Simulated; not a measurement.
## Zr₂N₂: one change and its effect

System: Zr₂N₂, multiplicity 3.
Method of the first run: UKS PBE0-D4/def2-TZVP.

The geometry: PBE0-D4/def2-TZVP start. Text and figures count atoms from 1; the logs count them from 0 in places.

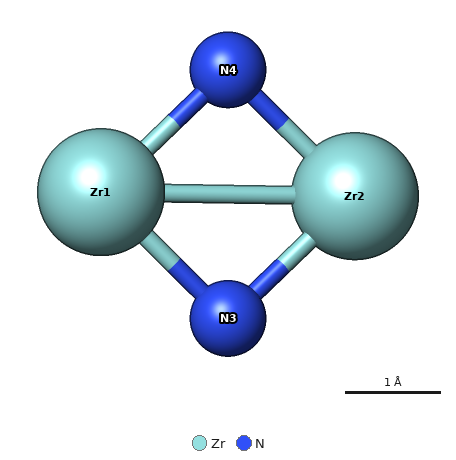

**Figure 1.** The starting structure (ball-and-stick view, seen at a tilt; atoms are numbered from 1 in the order of the input). Sticks mark near contacts. Bond lengths as drawn: N–Zr 1.90 Å and Zr–Zr 2.74 Å.

Input, the first run:
```yaml
crystal:
  periodic: [false, false, false]
  atoms:
    - {symbol: Zr, position_ang: [0.131333, -0.272590, 1.338453]}
    - {symbol: Zr, position_ang: [-0.132005, 0.272957, -1.338311]}
    - {symbol: N, position_ang: [-0.654234, -1.124468, -0.164821]}
    - {symbol: N, position_ang: [0.654906, 1.124092, 0.164679]}
basis:
  gaussian: {orbitals: def2-TZVP}
magnetization: {spin_polarized: true, initial_magnetization: 2}
hamiltonian: {xc: pbe0, dispersion: d4}
scf: {lower_state_search: "off"}
output: {orbitals: {seedname: orbitals}}
relax: {f_tol: 0.02, max_steps: 100}
```

Launched with:
```bash
dft run in.yaml --threads 4 --pin off --events-out ev --progress --plain --max-ram 3916MiB
```

Hardware: 4 threads of Arm Neoverse V1, 23 GiB of memory available, shared host.

Output, shortened to warnings, some set-up lines, iterations and results (the first run):
```
[...]
mean field evaluation 1: about -5500.2202 eV, gradient 9.2e1 eV
mean field evaluation 2: about -5226.9849 eV, gradient 1.9e2 eV
mean field evaluation 4: about -5537.1675 eV, gradient 1.5e1 eV
mean field evaluation 8: about -5538.1014 eV, gradient 1.7e-1 eV
mean field evaluation 16: about -5538.1519 eV, gradient 4.0e-3 eV
relax step   1: F+E_penalty+E_count = -5538.29749863 eV  Δ(F+E_penalty+E_count) = +0.000e0 eV  max|allowed force component| = 1.345e0 eV/Å  Δτ_max = 0.0000 Å  (22 SCF iters, …
mean field evaluation 32: about -5538.0120 eV, gradient 1.5e-3 eV
relax step   2: F+E_penalty+E_count = -5538.15765176 eV  Δ(F+E_penalty+E_count) = +1.398e-1 eV  max|allowed force component| = 1.982e0 eV/Å  Δτ_max = 0.0825 Å  (30 SCF iters, …
relax step   3: F+E_penalty+E_count = -5538.33199954 eV  Δ(F+E_penalty+E_count) = -3.450e-2 eV  max|allowed force component| = 1.383e-1 eV/Å  Δτ_max = 0.0261 Å  (24 SCF …
relax step   4: F+E_penalty+E_count = -5538.33272503 eV  Δ(F+E_penalty+E_count) = -7.255e-4 eV  max|allowed force component| = 3.115e-2 eV/Å  Δτ_max = 0.0055 Å  (24 SCF …
relax step   5: F+E_penalty+E_count = -5538.33276459 eV  Δ(F+E_penalty+E_count) = -3.956e-5 eV  max|allowed force component| = 3.875e-4 eV/Å  Δτ_max = 0.0010 Å  (17 SCF …
Total energy: -5538.33280009 eV, -203.5299763863 hartree
Atom 0 at     0.134141    -0.278009     1.364253 Å, force     0.000379    -0.000238    -0.000030 eV/Å
Atom 1 at    -0.134281     0.278083    -1.364223 Å, force     0.000388    -0.000184    -0.000132 eV/Å
Atom 2 at    -0.649285    -1.115365    -0.163449 Å, force    -0.000382     0.000207     0.000100 eV/Å
Atom 3 at     0.649425     1.115282     0.163419 Å, force    -0.000385     0.000216     0.000061 eV/Å
Dipole moment:    -0.000105     0.000058     0.000022 e Å
Checks for a lower state left out: stability, starts, cluster_reference, orbital_swaps, neighbouring_geometries, increment
```

For the second run the input was changed thus:
```diff
-magnetization: {spin_polarized: true, initial_magnetization: 2}
+magnetization: {spin_polarized: true, initial_magnetization: 4}
```

What does this change do to the results?

With the same method and basis, the second run lies 69.7 kcal/mol higher. The HOMO goes from −4.15 to −3.44 eV. The LUMO goes from −2.10 to −3.81 eV. Where the LUMO lies below the HOMO, the two belong to different spins, or the levels aren't filled from the bottom.

Output, shortened to warnings, some set-up lines, iterations and results (the second run):
```
[...]
mean field evaluation 1: about -5506.2183 eV, gradient 7.7e1 eV
mean field evaluation 2: about -5299.5194 eV, gradient 1.8e2 eV
mean field evaluation 4: about -5533.4166 eV, gradient 1.1e1 eV
mean field evaluation 8: about -5534.1760 eV, gradient 9.5e-1 eV
mean field evaluation 16: about -5534.2337 eV, gradient 1.2e-2 eV
mean field evaluation 32: about -5534.3204 eV, gradient 4.4e-5 eV
relax step   1: F+E_penalty+E_count = -5534.46591129 eV  Δ(F+E_penalty+E_count) = +0.000e0 eV  max|allowed force component| = 6.098e0 eV/Å  Δτ_max = 0.0000 Å  (100 SCF iters, …
relax step   2: F+E_penalty+E_count = -5535.23089126 eV  Δ(F+E_penalty+E_count) = -7.650e-1 eV  max|allowed force component| = 1.455e0 eV/Å  Δτ_max = 0.1998 Å  (33 SCF iters, …
relax step   3: F+E_penalty+E_count = -5535.29827297 eV  Δ(F+E_penalty+E_count) = -6.738e-2 eV  max|allowed force component| = 6.417e-1 eV/Å  Δτ_max = 0.0714 Å  (35 SCF …
mean field evaluation 64: about -5535.1654 eV, gradient 2.3e-6 eV
relax step   4: F+E_penalty+E_count = -5535.31103206 eV  Δ(F+E_penalty+E_count) = -1.276e-2 eV  max|allowed force component| = 3.918e-2 eV/Å  Δτ_max = 0.0185 Å  (30 SCF …
relax step   5: F+E_penalty+E_count = -5535.31107784 eV  Δ(F+E_penalty+E_count) = -4.578e-5 eV  max|allowed force component| = 2.076e-3 eV/Å  Δτ_max = 0.0011 Å  (24 SCF …
Total energy: -5535.31111497 eV, -203.4189315067 hartree
Atom 0 at     0.145684    -0.302106     1.482842 Å, force     0.000643    -0.000668     0.001884 eV/Å
Atom 1 at    -0.146067     0.302314    -1.482760 Å, force     0.000268     0.000165    -0.002076 eV/Å
Atom 2 at    -0.608522    -1.045628    -0.153245 Å, force    -0.001006    -0.000700    -0.000025 eV/Å
Atom 3 at     0.608906     1.045411     0.153164 Å, force     0.000094     0.001203     0.000217 eV/Å
Dipole moment:    -0.000266     0.000147     0.000056 e Å
Checks for a lower state left out: stability, starts, cluster_reference, orbital_swaps, neighbouring_geometries, increment
```

The two runs side by side:

| quantity | the first run | the second run |
| --- | --- | --- |
| outcome | converged | converged |
| total energy (hartree) | −203.529976 | −203.418932 |
| HOMO (eV) | −4.15 | −3.44 |
| LUMO (eV) | −2.10 | −3.81 |
| dipole moment (D) | 0.00 | 0.00 |
| ⟨S²⟩ | 2.007 | 6.040 |
| largest force (eV/Å) | 0.000 | 0.002 |
| basis functions | 142 | 142 |
| wall time (shared host) | 14 s | 18 s |
